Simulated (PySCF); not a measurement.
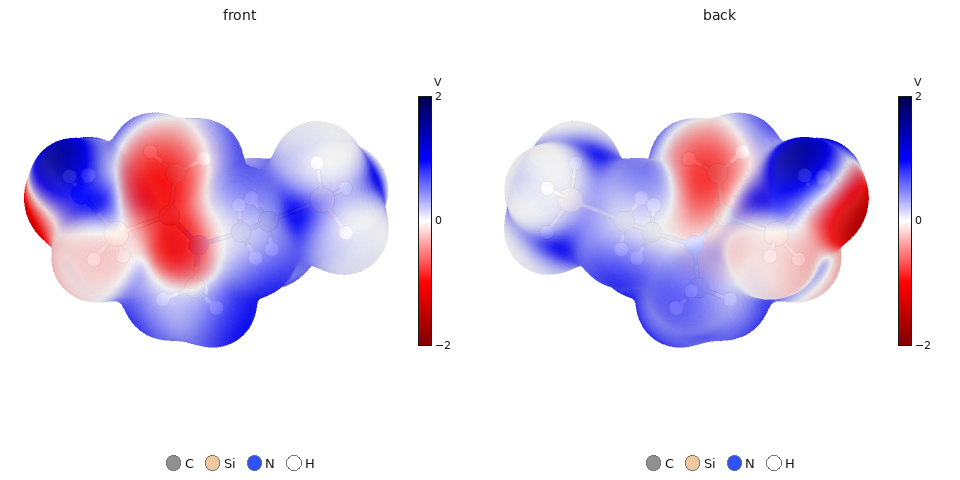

Figure 1: C5H16N2Si2 (SMILES C=C([SiH2]N)N(C)CC[SiH3]). The electrostatic potential painted on the density surface at 0.002 e/bohr³, seen from the front and from behind; the colour scale runs from red (negative) to blue (positive).

Geometry: GFN2-xTB.

The calculation used PySCF 2.14.0, PBE0/pcSseg-1, SCF density, gas phase, non-relativistic.

```xyz
25

C    -1.0185    1.2562    0.9768
C    -1.0903    0.0220    0.4540
Si   -2.7722   -0.5476   -0.2314
N    -4.0521    0.5992   -0.0923
N    -0.0261   -0.8622    0.4353
C    -0.0767   -1.9975   -0.4505
C     1.3039   -0.3992    0.7638
C     1.9612    0.4300   -0.3444
Si    3.6395    1.1516    0.1676
H    -1.9019    1.8683    1.0256
H    -0.1301    1.7053    1.3871
H    -2.6761   -0.7835   -1.6764
H    -3.2586   -1.7175    0.5073
H    -4.3791    0.8360    0.8305
H    -4.0042    1.4356   -0.6516
H     0.7437   -2.6732   -0.2051
H    -1.0126   -2.5366   -0.3166
H     0.0102   -1.7204   -1.5093
H     1.2428    0.1859    1.6842
H     1.9212   -1.2772    0.9787
H     2.0757   -0.1957   -1.2319
H     1.2796    1.2369   -0.6201
H     3.4721    1.9621    1.3765
H     4.5770    0.0602    0.4467
H     4.1605    1.9854   -0.9168
```

Describe the electrostatic potential map.

Answer. The most negative region (about −1.5 V) lies over N4, the most positive (about +1.5 V) over H14 and H15. N4 is a likely acceptor of a hydrogen bond.

How polar is the molecule by this calculation?

Answer. Its dipole moment is 0.69 D.

Cost: the PBE0/pcSseg-1 NMR shielding run behind this (25 atoms in its input) took 3.6 min (wall time) on one thread of Intel Xeon at 2.5 GHz, with a peak memory of 1.1 GiB. The host was shared, so the time is rough.
